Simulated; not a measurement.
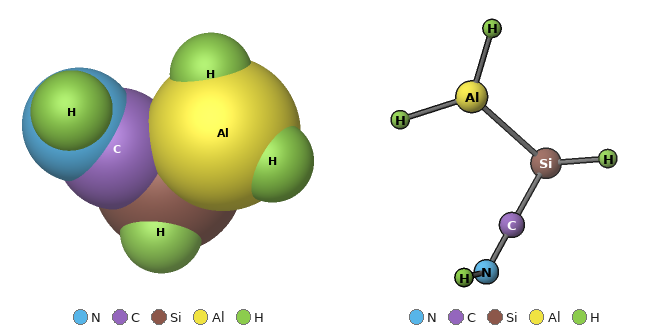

Both panels show the same species.

The computed structure is the end point of a PBE-D4/def2-SVP optimisation. No frequency run is at hand to confirm it as a minimum.

Give the formula.

Answer. CH₄AlNSi, 8 atoms: 1 carbon, 4 hydrogen, 1 aluminium, 1 nitrogen and 1 silicon.

How many atoms are distinct by symmetry?

Answer. 8: 1 N, 1 C, 1 Si, 1 Al, 1 H, 1 H, 1 H, 1 H.

Which point group does it belong to?

Answer. C1.

Count the bonded pairs by element.

Answer. 2 Al–H, 1 C–N, 1 C–Si, 1 N–H, 1 Al–Si, 1 Si–H. Sticks follow a distance rule.

Timing: the run behind this (8 atoms in its input) took 13 s of wall time on 2 threads of AMD EPYC 9R45. The host was shared, and the program was a development build.
